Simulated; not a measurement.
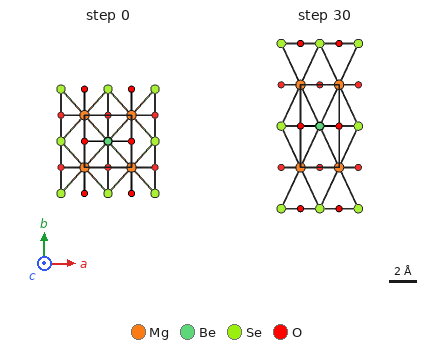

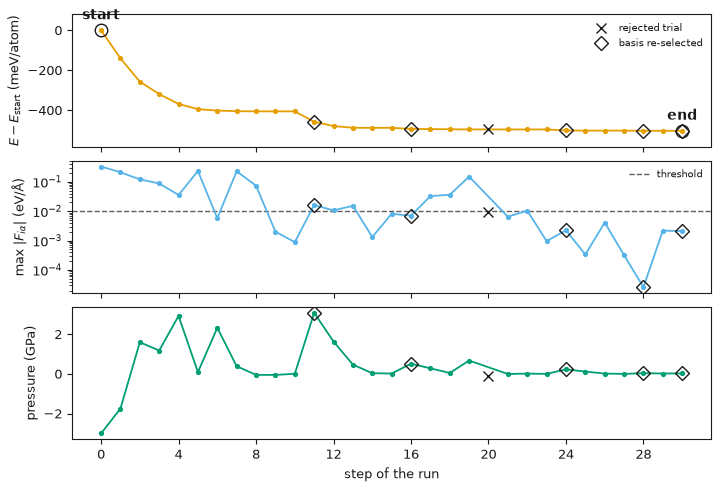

First and last geometry of a relaxation of crystalline Mg$_{2}$BeSeO$_{2}$ (a generated structure, set up in Pmmm), with the history of the run. Style: ball-and-stick. Shown: the cell of the calculation, along the c axis.

Method: DFT PBE, scalar-relativistic, plane waves, PAW.

The input:
```yaml
crystal:
  lattice:
    - [3.49557353, 0.0, 0.0]
    - [0.0, 3.87846434, 0.0]
    - [0.0, 0.0, 6.674302]
  atoms:
    - { symbol: Mg, position: [0.0, 0.0, 0.74705398] }
    - { symbol: Mg, position: [0.0, 0.0, 0.25294602] }
    - { symbol: Be, position: [0.5, 0.5, 0.0] }
    - { symbol: Se, position: [0.5, 0.5, 0.5] }
    - { symbol: O, position: [0.5, 0.0, 0.5] }
    - { symbol: O, position: [0.0, 0.5, 0.0] }
basis:
  ecutwfc: 420
kpoints:
  mp_grid: { grid: [10, 10, 6] }
hamiltonian:
  xc: pbe
scf:
  occupations: { method: gaussian, width: 0.1 }
output:
  forces: true
  stress: true
  eigenvalues: true
relax:
  adjacent_minimum: "off"
  f_tol: 0.01
  max_steps: 80
  cell: { stress_tol: 0.05 }
```

Command:
```bash
dft run input.yaml --threads 1 --pin off --max-ram 2560MiB --backend cpu --events-out ev --progress --plain --runs-dir out
```

### Read the history and describe the run.

It converged. After 24 accepted moves (30 points after the start) the energy has fallen by 503 meV per atom. Largest force component: 0.33 eV/Å at the start, 0.0021 eV/Å at the end. The pressure goes from −3.00 to 0.02 GPa. The line search rejected the trial step at point 20 of the run, counted from 0. At 5 points the geometry stayed and the basis and grid were re-selected for the new cell (energy shift of 51.7 meV per atom at most each time). The largest moves relative to the cell, 0.092 Å, are those of Mg1 and Mg2. Mg2 goes along +c. Se and O and Be stay in place. Cell: a 3.496 → 2.869 Å (−17.9 %), b 3.878 → 6.142 Å (+58.4 %), c 6.674 → 5.883 Å (−11.9 %). Volume +14.6 %. Near-neighbour distances that change, for instance: Se4–O5 1.939 → 3.071 Å, Mg1–O6 2.571 → 3.454 Å, Se4–Se4 3.496 → 2.869 Å, Mg1–Mg2 3.298 → 2.723 Å. The space group stays Pmmm (No. 47).

```json
{"step": "0", "E − E(0), meV/atom": "0.00", "largest force component, eV/Å": "0.3328", "pressure, GPa": "-3.00", "volume, Å³/atom": "15.081", "note": ""}
{"step": "1", "E − E(0), meV/atom": "-140.22", "largest force component, eV/Å": "0.2124", "pressure, GPa": "-1.75", "volume, Å³/atom": "14.257", "note": ""}
{"step": "2", "E − E(0), meV/atom": "-256.73", "largest force component, eV/Å": "0.1219", "pressure, GPa": "1.60", "volume, Å³/atom": "13.586", "note": ""}
{"step": "3", "E − E(0), meV/atom": "-319.36", "largest force component, eV/Å": "0.0884", "pressure, GPa": "1.18", "volume, Å³/atom": "13.698", "note": ""}
{"step": "4", "E − E(0), meV/atom": "-368.29", "largest force component, eV/Å": "0.0358", "pressure, GPa": "2.93", "volume, Å³/atom": "13.652", "note": ""}
{"step": "5", "E − E(0), meV/atom": "-394.64", "largest force component, eV/Å": "0.2344", "pressure, GPa": "0.09", "volume, Å³/atom": "14.094", "note": ""}
{"step": "6", "E − E(0), meV/atom": "-401.41", "largest force component, eV/Å": "0.0058", "pressure, GPa": "2.33", "volume, Å³/atom": "14.074", "note": ""}
{"step": "7", "E − E(0), meV/atom": "-404.80", "largest force component, eV/Å": "0.2298", "pressure, GPa": "0.39", "volume, Å³/atom": "14.299", "note": ""}
{"step": "8", "E − E(0), meV/atom": "-405.53", "largest force component, eV/Å": "0.0739", "pressure, GPa": "-0.05", "volume, Å³/atom": "14.257", "note": ""}
{"step": "9", "E − E(0), meV/atom": "-405.59", "largest force component, eV/Å": "0.0020", "pressure, GPa": "-0.05", "volume, Å³/atom": "14.311", "note": ""}
{"step": "10", "E − E(0), meV/atom": "-405.62", "largest force component, eV/Å": "0.0009", "pressure, GPa": "0.01", "volume, Å³/atom": "14.296", "note": ""}
{"step": "11", "E − E(0), meV/atom": "-457.30", "largest force component, eV/Å": "0.0162", "pressure, GPa": "3.08", "volume, Å³/atom": "14.296", "note": "same geometry, new basis"}
{"step": "12", "E − E(0), meV/atom": "-479.18", "largest force component, eV/Å": "0.0107", "pressure, GPa": "1.63", "volume, Å³/atom": "14.811", "note": ""}
{"step": "13", "E − E(0), meV/atom": "-487.54", "largest force component, eV/Å": "0.0154", "pressure, GPa": "0.47", "volume, Å³/atom": "15.307", "note": ""}
{"step": "14", "E − E(0), meV/atom": "-487.95", "largest force component, eV/Å": "0.0013", "pressure, GPa": "0.04", "volume, Å³/atom": "15.487", "note": ""}
{"step": "15", "E − E(0), meV/atom": "-487.92", "largest force component, eV/Å": "0.0082", "pressure, GPa": "0.02", "volume, Å³/atom": "15.520", "note": ""}
{"step": "16", "E − E(0), meV/atom": "-493.31", "largest force component, eV/Å": "0.0070", "pressure, GPa": "0.52", "volume, Å³/atom": "15.520", "note": "same geometry, new basis"}
{"step": "17", "E − E(0), meV/atom": "-494.20", "largest force component, eV/Å": "0.0329", "pressure, GPa": "0.28", "volume, Å³/atom": "15.758", "note": ""}
{"step": "18", "E − E(0), meV/atom": "-495.17", "largest force component, eV/Å": "0.0363", "pressure, GPa": "0.05", "volume, Å³/atom": "16.110", "note": ""}
{"step": "19", "E − E(0), meV/atom": "-495.78", "largest force component, eV/Å": "0.1512", "pressure, GPa": "0.68", "volume, Å³/atom": "16.522", "note": ""}
{"step": "21", "E − E(0), meV/atom": "-496.07", "largest force component, eV/Å": "0.0065", "pressure, GPa": "0.00", "volume, Å³/atom": "16.676", "note": ""}
{"step": "22", "E − E(0), meV/atom": "-495.99", "largest force component, eV/Å": "0.0105", "pressure, GPa": "0.02", "volume, Å³/atom": "16.708", "note": ""}
{"step": "23", "E − E(0), meV/atom": "-496.01", "largest force component, eV/Å": "0.0010", "pressure, GPa": "0.00", "volume, Å³/atom": "16.704", "note": ""}
{"step": "24", "E − E(0), meV/atom": "-501.27", "largest force component, eV/Å": "0.0022", "pressure, GPa": "0.23", "volume, Å³/atom": "16.704", "note": "same geometry, new basis"}
{"step": "25", "E − E(0), meV/atom": "-501.93", "largest force component, eV/Å": "0.0003", "pressure, GPa": "0.12", "volume, Å³/atom": "16.946", "note": ""}
{"step": "26", "E − E(0), meV/atom": "-501.83", "largest force component, eV/Å": "0.0041", "pressure, GPa": "0.02", "volume, Å³/atom": "17.181", "note": ""}
{"step": "27", "E − E(0), meV/atom": "-501.82", "largest force component, eV/Å": "0.0003", "pressure, GPa": "0.00", "volume, Å³/atom": "17.186", "note": ""}
{"step": "28", "E − E(0), meV/atom": "-502.89", "largest force component, eV/Å": "0.0000", "pressure, GPa": "0.04", "volume, Å³/atom": "17.186", "note": "same geometry, new basis"}
{"step": "29", "E − E(0), meV/atom": "-502.80", "largest force component, eV/Å": "0.0022", "pressure, GPa": "0.02", "volume, Å³/atom": "17.278", "note": ""}
{"step": "30", "E − E(0), meV/atom": "-502.96", "largest force component, eV/Å": "0.0021", "pressure, GPa": "0.02", "volume, Å³/atom": "17.278", "note": "same geometry, new basis"}
```

The PBE cell relaxation behind this (6 atoms in its input) needed 15 min of wall time on one thread of AMD EPYC 7R43 (Zen 3), with a peak memory of 0.65 GiB. The host was shared with other jobs. The program was a development build.
